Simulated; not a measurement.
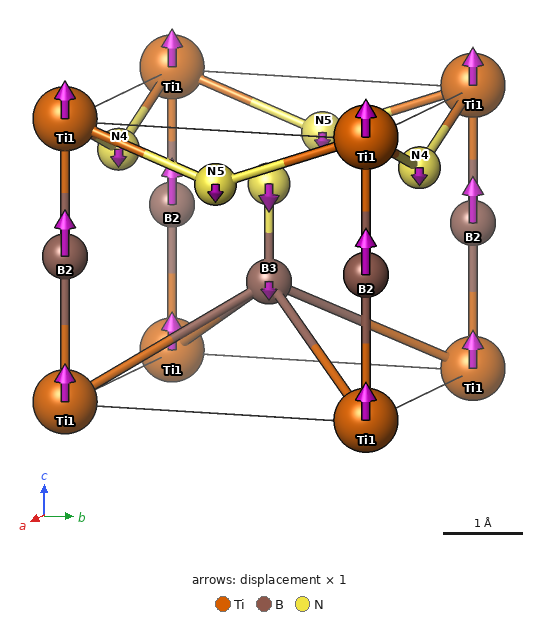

This is a relaxation of a crystal of TiB2N3 (a generated structure, set up in P4mm) (coarse preliminary run). The starting structure is drawn; purple arrows show the displacements (the part carried along by the change of the cell is left out), at their true length.

The picture is a ball-and-stick view of the cell of the calculation, seen slightly off an axis.

Theory: DFT PBE, scalar-relativistic, plane waves, PAW.

Input
```yaml
crystal:
  lattice:
    - [4.0575327, 0.0, 0.0]
    - [0.0, 4.0575327, 0.0]
    - [0.0, 0.0, 3.65070326]
  atoms:
    - { symbol: Ti, position: [0.0, 0.0, 0.00830754], spin: 1.0 }
    - { symbol: B, position: [0.0, 0.0, 0.52199815] }
    - { symbol: B, position: [0.5, 0.5, 0.37407384] }
    - { symbol: "N", position: [0.5, 0.0, 0.8089161] }
    - { symbol: "N", position: [0.0, 0.5, 0.8089161] }
    - { symbol: "N", position: [0.5, 0.5, 0.71890798] }
basis:
  ecutwfc: 420
kpoints:
  mp_grid: { grid: [4, 4, 6] }
hamiltonian:
  xc: pbe
scf:
  occupations: { method: gaussian, width: 0.1 }
  lower_state_search: "off"
output:
  forces: true
  stress: true
  eigenvalues: true
  populations: true
magnetization:
  spin_polarized: true
relax:
  adjacent_minimum: "off"
  f_tol: 0.04
  max_steps: 70
  cell: { stress_tol: 0.4 }
```

Command:
```bash
dft run input.yaml --threads 1 --pin off --max-ram 2560MiB --backend cpu --events-out ev --progress --plain --runs-dir out
```

What did the optimiser do to the structure, and how much energy did it gain?

After 14 accepted moves (16 points after the start) the energy has fallen by 6.570 eV per cell of the calculation. The largest force component goes from 6.8 to 0.028 eV/Å. Pressure: 15.82 GPa at the start and −0.10 GPa at the end. The SCF was repeated twice at an unchanged geometry on a basis and grid sized afresh for the cell, which shifted the energy by 0.280 eV per cell of the calculation at most. The largest move relative to the cell is that of B2, 0.61 Å along +c. By element the largest moves are B 0.61 Å, Ti 0.50 Å, N 0.38 Å. Cell: a = b 4.058 → 3.227 Å (−20.5 %), c 3.651 → 4.826 Å (+32.2 %). Volume −16.4 %. Among the contacts that change: Ti1–B2 1.875 → 2.589 Å, Ti1–B3 3.165 → 2.495 Å, B2–N4 2.283 → 1.697 Å, Ti1–B2 (another image) 1.775 → 2.237 Å. Among the angles between lasting bonds that change: N4–Ti1–N4 140.5° → 86.7°, Ti1–N4–Ti1 140.5° → 86.7°, B2–Ti1–N4 109.7° → 136.7°. The space group stays P4mm (No. 99). The program noted that the starting moments weren't kept. The run may lie on a higher electronic state than the lowest, so the end point isn't shown to be the ground-state structure. The run took 2.5 min on 1 thread of Arm Neoverse V2, with other jobs on the host, peak memory 0.38 GiB.

Limits of the set-up: the k-point mesh is coarse for a cell with partly filled bands.
